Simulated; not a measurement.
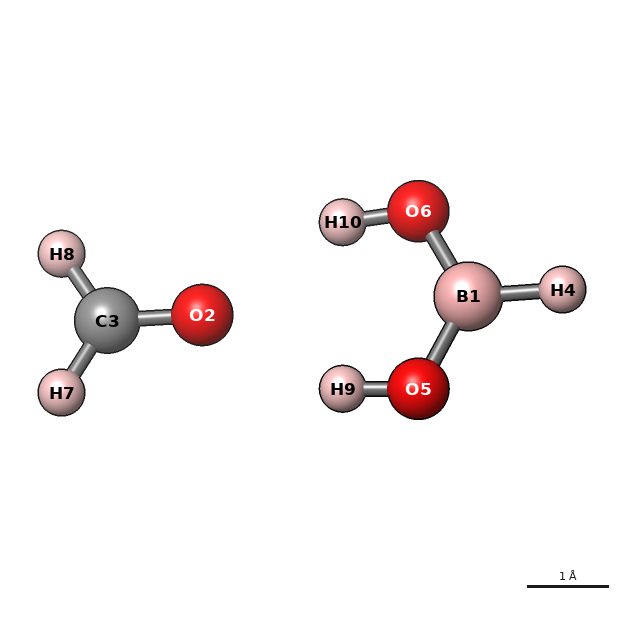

Computed geometry: PBE0-D4/def2-TZVP optimisation.

Find the hydrogen bonds (donors O, N, F, S or Cl) and give their geometry.

```tsv
D–H···A	D–H (Å)	H···A (Å)	angle (°)	kind
O5–H9···O2	0.96	2.11	152	intermolecular
O6–H10···O2	0.96	2.11	152	intermolecular
```

The PBE0-D4/def2-TZVP run behind this (10 atoms in its input) took 11 min (wall time) on 4 threads of AMD EPYC. The host was shared, so the time is rough. The program was a development build.
